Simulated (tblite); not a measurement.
# Geometry relaxation of CH₂ClNOSi

The run: geometry relaxation of CH₂ClNOSi, SMILES O[SiH]1N=C1Cl. Method and program: GFN2-xTB, R-SCC (tblite 0.8.0).

The geometry comes from this level: GFN2-xTB.

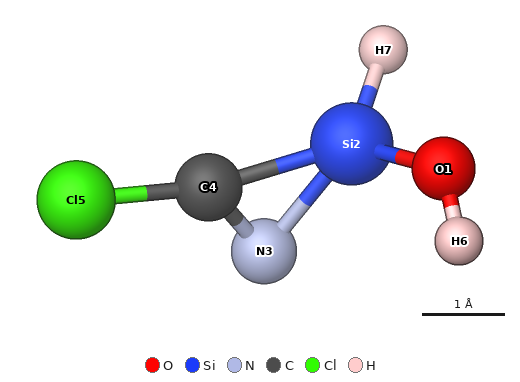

**Figure 1.** The input geometry (ball-and-stick view, seen at a tilt; atoms are numbered from 1 in the order of the input). Bond lengths as drawn: C–Cl 1.69 Å, C–N 1.30 Å, C–Si 1.84 Å, H–O 0.96 Å, H–Si 1.43 Å, N–Si 1.79 Å and O–Si 1.62 Å.

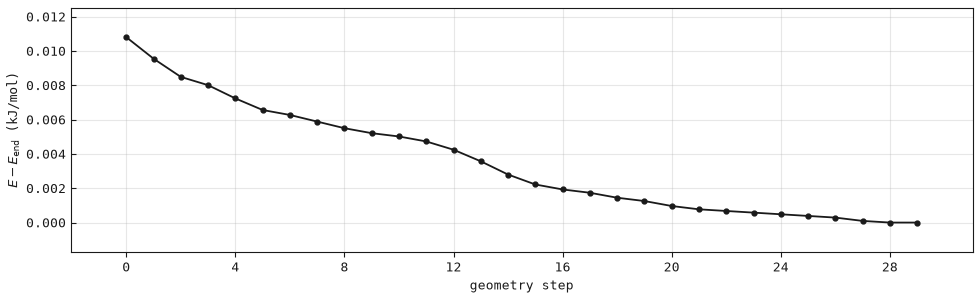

**Figure 2.** Progress of the relaxation, step by step (steps are counted from 0). H6 moves most after the best rigid fit: 0.014 Å. Largest moves by element: H 0.014 Å, O 0.011 Å, Cl 0.007 Å, N 0.006 Å, Si 0.003 Å, C 0.001 Å. After 29 geometry steps the energy has fallen by 0.01 kJ/mol. The largest force component goes from 0.016 to 0.0015 eV/Å. (Atoms are counted from 1 in the order of the input.)

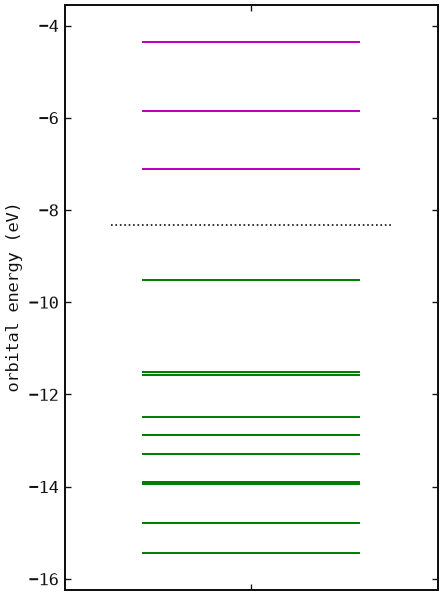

**Figure 3.** Orbital energies near the frontier; the dotted line parts filled from empty levels, and levels within 0.02 eV of each other stand side by side. Highest filled −9.51 eV, lowest empty −7.12 eV, 2.39 eV apart.

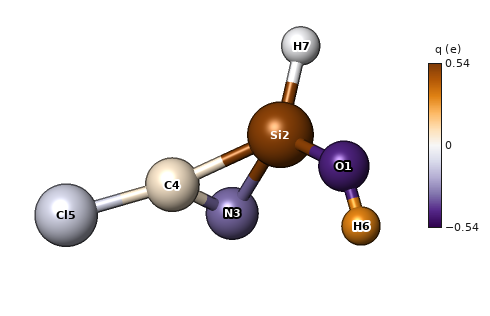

**Figure 4.** Mulliken charges, as the colour of each atom (ball-and-stick view, seen at a tilt; atoms are numbered from 1 in the order of the input). By element: O −0.44, Si +0.51, N −0.33, C +0.07, Cl −0.11 and H −0.02 to +0.32 e.

The input and output of the run follow.

### Input (script.py)
```python
import json
import numpy as np
from tblite.interface import Calculator
from tblite.interface import symbols_to_numbers
from scipy.optimize import minimize

symbols = list(map(str, np.loadtxt("start.xyz", skiprows=2, usecols=0, dtype=str, ndmin=1)))
numbers = np.array(symbols_to_numbers(symbols))
positions = np.loadtxt("start.xyz", skiprows=2, usecols=(1, 2, 3), ndmin=2) / 0.529177210903

tb = Calculator("GFN2-xTB", numbers, positions, charge=0, uhf=0)
tb.set("verbosity", 0)
tb.set("accuracy", 0.01)
last, frames, energies, grads = [None], [], [], []

def fun(x):
    tb.update(x.reshape(-1, 3))
    last[0] = tb.singlepoint(last[0])
    return float(last[0].get('energy')), last[0].get('gradient').ravel()

def show(x):
    e, g = fun(x)
    frames.append(x.reshape(-1, 3).tolist())
    energies.append(e)
    grads.append(g.reshape(-1, 3).tolist())
    print(f"{len(energies) - 1:4d} {e:16.9f} {np.abs(g).max():12.3e} {np.linalg.norm(g):12.3e}")

print("step      energy/Eh       max grad     grad norm")
show(positions.ravel())
opt = minimize(fun, positions.ravel(), jac=True, method="BFGS", callback=show, options={"gtol": 3e-05, "maxiter": 500})
print("converged:", opt.success, "-", opt.message)
fun(opt.x)
res = last[0]
final = opt.x.reshape(-1, 3)
print("final geometry (angstrom)")
for s, p in zip(symbols, final * 0.529177210903):
    print(f"{s:<2} {p[0]:12.6f} {p[1]:12.6f} {p[2]:12.6f}")
print(f"total energy: {res.get('energy'):.8f} Eh")
eps = np.atleast_2d(res.get("orbital-energies")) * 27.211386
occ = np.atleast_2d(res.get("orbital-occupations"))
filled = occ.sum(axis=0) if eps.shape[0] == 1 else occ[0]
homo = np.nonzero(filled > 0.5)[0].max()
print(f"HOMO {eps[0, homo]:.4f} eV")
if homo + 1 < eps.shape[1]:
    print(f"LUMO {eps[0, homo + 1]:.4f} eV, gap {eps[0, homo + 1] - eps[0, homo]:.4f} eV")
mu = res.get("dipole") * 2.541746
print(f"|mu|: {np.linalg.norm(mu):.4f} D, components " + " ".join(f"{c:.4f}" for c in mu))
q = res.get("charges")
print("Charges:", " ".join(f"{s}{i + 1}={c:+.4f}" for i, (s, c) in enumerate(zip(symbols, q))))
out = {k: np.asarray(res.get(k)).tolist() for k in ("energy", "gradient", "charges", "dipole", "orbital-energies", "orbital-occupations")}
out.update(symbols=symbols, positions=(positions * 0.529177210903).tolist(), final=final.tolist(), frames=frames, step_energies=energies, grads=grads, success=bool(opt.success))
json.dump(out, open("results.json", "w"))
```

### File start.xyz
```
7
start geometry
O     -0.536320    -0.671540     1.587110
Si     0.390420    -0.509840     0.273960
N     -0.352980    -0.221890    -1.327670
C      0.174450     0.885810    -0.901570
Cl     0.168370     2.390750    -1.662690
H     -1.489400    -0.715430     1.537110
H      1.645460    -1.157850     0.493750
```

Run as:
```bash
python script.py
```

### Log
```
step      energy/Eh       max grad     grad norm
   0    -16.393747611    3.205e-04    7.647e-04
   1    -16.393748061    2.553e-04    4.811e-04
   2    -16.393748475    1.994e-04    3.839e-04
   3    -16.393748675    2.263e-04    3.959e-04
   4    -16.393748977    1.829e-04    3.560e-04
   5    -16.393749208    2.092e-04    3.008e-04
   6    -16.393749334    1.636e-04    2.732e-04
   7    -16.393749485    1.469e-04    2.698e-04
   8    -16.393749607    1.449e-04    2.623e-04
   9    -16.393749721    1.123e-04    2.387e-04
  10    -16.393749816    1.314e-04    2.360e-04
  11    -16.393749931    1.378e-04    2.784e-04
  12    -16.393750104    1.886e-04    3.582e-04
  13    -16.393750367    2.105e-04    4.269e-04
  14    -16.393750667    2.207e-04    4.002e-04
  15    -16.393750885    1.941e-04    2.812e-04
  16    -16.393750994    1.202e-04    2.086e-04
  17    -16.393751064    1.121e-04    2.063e-04
  18    -16.393751150    1.211e-04    2.287e-04
  19    -16.393751252    1.041e-04    2.380e-04
  20    -16.393751346    9.787e-05    2.136e-04
  21    -16.393751417    8.983e-05    1.807e-04
  22    -16.393751469    8.684e-05    1.595e-04
  23    -16.393751511    6.928e-05    1.434e-04
  24    -16.393751545    5.484e-05    1.329e-04
  25    -16.393751577    6.580e-05    1.395e-04
  26    -16.393751618    8.583e-05    1.623e-04
  27    -16.393751670    8.041e-05    1.717e-04
  28    -16.393751713    5.398e-05    1.263e-04
  29    -16.393751731    2.830e-05    6.259e-05
converged: True - Optimization terminated successfully.
final geometry (angstrom)
O     -0.535641    -0.681429     1.583439
Si     0.390703    -0.511711     0.271710
N     -0.348950    -0.223910    -1.331635
C      0.174312     0.884872    -0.902449
Cl     0.163156     2.391523    -1.658572
H     -1.489685    -0.701770     1.540133
H      1.646105    -1.157565     0.497373
total energy: -16.39375173 Eh
HOMO -9.5120 eV
LUMO -7.1199 eV, gap 2.3921 eV
|mu|: 2.4066 D, components 0.0761 -0.6435 2.3177
Charges: O1=-0.4389 Si2=+0.5109 N3=-0.3325 C4=+0.0704 Cl5=-0.1138 H6=+0.3219 H7=-0.0179
```

### Trajectory as extended XYZ (Å, eV, eV/Å), 15 of the 30 frames kept, from step=0 to step=29
```
7
Properties=species:S:1:pos:R:3:forces:R:3 step=0 energy=-446.09660
O    -0.5363   -0.6715    1.5871    0.0022  -0.0072  -0.0165
Si    0.3904   -0.5098    0.2740   -0.0113   0.0126   0.0107
N    -0.3530   -0.2219   -1.3277    0.0006  -0.0028   0.0003
C     0.1744    0.8858   -0.9016    0.0014   0.0124  -0.0135
Cl    0.1684    2.3908   -1.6627   -0.0015  -0.0145   0.0111
H    -1.4894   -0.7154    1.5371    0.0023   0.0050   0.0057
H     1.6455   -1.1579    0.4938    0.0063  -0.0055   0.0021
7
Properties=species:S:1:pos:R:3:forces:R:3 step=2 energy=-446.09662
O    -0.5363   -0.6718    1.5867   -0.0015  -0.0075  -0.0009
Si    0.3902   -0.5093    0.2741    0.0103   0.0087  -0.0040
N    -0.3529   -0.2219   -1.3276    0.0001  -0.0023  -0.0017
C     0.1745    0.8860   -0.9020    0.0017  -0.0051  -0.0010
Cl    0.1683    2.3903   -1.6623   -0.0015   0.0006   0.0026
H    -1.4893   -0.7152    1.5373   -0.0038   0.0045   0.0048
H     1.6456   -1.1580    0.4938   -0.0053   0.0011   0.0001
7
Properties=species:S:1:pos:R:3:forces:R:3 step=4 energy=-446.09663
O    -0.5364   -0.6724    1.5862   -0.0004  -0.0059   0.0018
Si    0.3905   -0.5086    0.2742    0.0086  -0.0002   0.0002
N    -0.3529   -0.2221   -1.3277    0.0008  -0.0022  -0.0026
C     0.1746    0.8860   -0.9023    0.0001  -0.0073   0.0003
Cl    0.1682    2.3901   -1.6620   -0.0013   0.0094  -0.0024
H    -1.4895   -0.7149    1.5377   -0.0030   0.0044   0.0027
H     1.6455   -1.1581    0.4939   -0.0048   0.0018  -0.0001
7
Properties=species:S:1:pos:R:3:forces:R:3 step=6 energy=-446.09665
O    -0.5364   -0.6732    1.5859    0.0002  -0.0041   0.0015
Si    0.3910   -0.5080    0.2742   -0.0036  -0.0050   0.0034
N    -0.3528   -0.2223   -1.3278    0.0027  -0.0023  -0.0014
C     0.1747    0.8857   -0.9027   -0.0012  -0.0003  -0.0022
Cl    0.1680    2.3902   -1.6617   -0.0012   0.0084  -0.0027
H    -1.4897   -0.7144    1.5382    0.0008   0.0044   0.0004
H     1.6452   -1.1581    0.4939    0.0023  -0.0012   0.0010
7
Properties=species:S:1:pos:R:3:forces:R:3 step=8 energy=-446.09665
O    -0.5365   -0.6739    1.5858    0.0007  -0.0029   0.0020
Si    0.3911   -0.5078    0.2744   -0.0075  -0.0027  -0.0018
N    -0.3525   -0.2226   -1.3280    0.0037  -0.0004  -0.0008
C     0.1747    0.8855   -0.9031   -0.0008   0.0058  -0.0014
Cl    0.1678    2.3908   -1.6617   -0.0017  -0.0020   0.0008
H    -1.4898   -0.7137    1.5385    0.0012   0.0042  -0.0004
H     1.6451   -1.1582    0.4940    0.0043  -0.0020   0.0016
7
Properties=species:S:1:pos:R:3:forces:R:3 step=10 energy=-446.09666
O    -0.5365   -0.6747    1.5859    0.0013  -0.0019   0.0009
Si    0.3910   -0.5079    0.2745   -0.0003  -0.0014  -0.0047
N    -0.3522   -0.2228   -1.3283    0.0028   0.0027  -0.0025
C     0.1746    0.8855   -0.9033    0.0002   0.0021   0.0042
Cl    0.1676    2.3912   -1.6617   -0.0023  -0.0068   0.0015
H    -1.4898   -0.7130    1.5388    0.0002   0.0038  -0.0001
H     1.6453   -1.1583    0.4942   -0.0018   0.0014   0.0008
7
Properties=species:S:1:pos:R:3:forces:R:3 step=12 energy=-446.09667
O    -0.5363   -0.6758    1.5860    0.0013  -0.0002  -0.0045
Si    0.3907   -0.5081    0.2742    0.0062  -0.0030  -0.0013
N    -0.3515   -0.2230   -1.3287    0.0006   0.0038  -0.0039
C     0.1746    0.8858   -0.9034    0.0007  -0.0058   0.0097
Cl    0.1671    2.3913   -1.6616   -0.0022  -0.0031  -0.0005
H    -1.4898   -0.7118    1.5391    0.0010   0.0033   0.0007
H     1.6453   -1.1583    0.4945   -0.0077   0.0050  -0.0001
7
Properties=species:S:1:pos:R:3:forces:R:3 step=15 energy=-446.09669
O    -0.5359   -0.6794    1.5856   -0.0008   0.0027  -0.0100
Si    0.3902   -0.5090    0.2734    0.0017  -0.0046   0.0014
N    -0.3493   -0.2230   -1.3305   -0.0019  -0.0021   0.0023
C     0.1745    0.8859   -0.9028   -0.0006  -0.0040   0.0038
Cl    0.1654    2.3912   -1.6612   -0.0003   0.0044  -0.0003
H    -1.4897   -0.7076    1.5401    0.0015   0.0019   0.0016
H     1.6447   -1.1581    0.4953    0.0004   0.0016   0.0012
7
Properties=species:S:1:pos:R:3:forces:R:3 step=17 energy=-446.09669
O    -0.5358   -0.6798    1.5851   -0.0011   0.0017  -0.0024
Si    0.3903   -0.5093    0.2733    0.0000  -0.0026  -0.0038
N    -0.3490   -0.2231   -1.3307   -0.0015  -0.0020   0.0030
C     0.1744    0.8858   -0.9025   -0.0011   0.0025  -0.0023
Cl    0.1651    2.3912   -1.6611   -0.0001   0.0001   0.0026
H    -1.4897   -0.7068    1.5404   -0.0020   0.0017   0.0007
H     1.6447   -1.1580    0.4955    0.0058  -0.0014   0.0022
7
Properties=species:S:1:pos:R:3:forces:R:3 step=19 energy=-446.09670
O    -0.5359   -0.6802    1.5844   -0.0010   0.0004   0.0046
Si    0.3904   -0.5099    0.2729    0.0024  -0.0005  -0.0045
N    -0.3488   -0.2233   -1.3307   -0.0022   0.0016  -0.0015
C     0.1743    0.8858   -0.9023   -0.0006   0.0018  -0.0035
Cl    0.1648    2.3914   -1.6609   -0.0006  -0.0034   0.0038
H    -1.4897   -0.7059    1.5407   -0.0033   0.0015  -0.0010
H     1.6449   -1.1579    0.4959    0.0053  -0.0015   0.0020
7
Properties=species:S:1:pos:R:3:forces:R:3 step=21 energy=-446.09670
O    -0.5359   -0.6809    1.5839    0.0001   0.0004   0.0031
Si    0.3905   -0.5106    0.2723    0.0021   0.0001   0.0012
N    -0.3485   -0.2234   -1.3310   -0.0031   0.0027  -0.0046
C     0.1742    0.8858   -0.9022    0.0007  -0.0036  -0.0005
Cl    0.1642    2.3915   -1.6604   -0.0010  -0.0011   0.0024
H    -1.4899   -0.7045    1.5410   -0.0002   0.0013  -0.0025
H     1.6454   -1.1579    0.4964    0.0014   0.0002   0.0009
7
Properties=species:S:1:pos:R:3:forces:R:3 step=23 energy=-446.09670
O    -0.5359   -0.6812    1.5838    0.0011   0.0008  -0.0010
Si    0.3906   -0.5109    0.2721   -0.0012  -0.0001   0.0028
N    -0.3486   -0.2234   -1.3313   -0.0016  -0.0010  -0.0009
C     0.1741    0.8857   -0.9022    0.0012  -0.0036   0.0005
Cl    0.1639    2.3914   -1.6601   -0.0006   0.0015   0.0015
H    -1.4900   -0.7037    1.5411    0.0024   0.0012  -0.0029
H     1.6458   -1.1579    0.4967   -0.0013   0.0011   0.0000
7
Properties=species:S:1:pos:R:3:forces:R:3 step=25 energy=-446.09671
O    -0.5359   -0.6812    1.5837    0.0011   0.0005  -0.0004
Si    0.3907   -0.5111    0.2721   -0.0019  -0.0001  -0.0008
N    -0.3488   -0.2234   -1.3315    0.0006  -0.0034   0.0034
C     0.1742    0.8854   -0.9023    0.0006   0.0004  -0.0012
Cl    0.1638    2.3914   -1.6598   -0.0002   0.0005   0.0021
H    -1.4900   -0.7034    1.5409    0.0017   0.0011  -0.0026
H     1.6459   -1.1579    0.4969   -0.0019   0.0010  -0.0004
7
Properties=species:S:1:pos:R:3:forces:R:3 step=27 energy=-446.09671
O    -0.5358   -0.6812    1.5835    0.0003   0.0000   0.0024
Si    0.3907   -0.5114    0.2719    0.0006   0.0001  -0.0040
N    -0.3490   -0.2236   -1.3316    0.0019  -0.0025   0.0041
C     0.1743    0.8850   -0.9023   -0.0006   0.0033  -0.0022
Cl    0.1635    2.3915   -1.6591   -0.0001  -0.0018   0.0021
H    -1.4898   -0.7026    1.5405   -0.0008   0.0008  -0.0017
H     1.6461   -1.1577    0.4972   -0.0012   0.0001  -0.0007
7
Properties=species:S:1:pos:R:3:forces:R:3 step=29 energy=-446.09671
O    -0.5356   -0.6814    1.5834   -0.0003   0.0002   0.0010
Si    0.3907   -0.5117    0.2717    0.0015   0.0003  -0.0005
N    -0.3489   -0.2239   -1.3316    0.0009  -0.0001   0.0006
C     0.1743    0.8849   -0.9024   -0.0009   0.0008   0.0001
Cl    0.1632    2.3915   -1.6586   -0.0004  -0.0008   0.0002
H    -1.4897   -0.7018    1.5401   -0.0009   0.0005  -0.0007
H     1.6461   -1.1576    0.4974    0.0002  -0.0008  -0.0008
```

### Results in brief

```json
{"quantity": "outcome", "value": "converged"}
{"quantity": "total energy", "value": "−16.393752 hartree"}
{"quantity": "basis functions", "value": "32"}
{"quantity": "largest force", "value": "0.002 eV/Å"}
{"quantity": "HOMO", "value": "−9.51 eV"}
{"quantity": "LUMO", "value": "−7.12 eV"}
{"quantity": "dipole moment", "value": "2.41 D"}
{"quantity": "hardware", "value": "1 thread of Intel Xeon @ 2.50GHz (Skylake/Cascade Lake), 189 GiB of memory available, shared host"}
{"quantity": "wall time", "value": "1.5 s"}
{"quantity": "peak memory", "value": "0.081 GiB"}
```
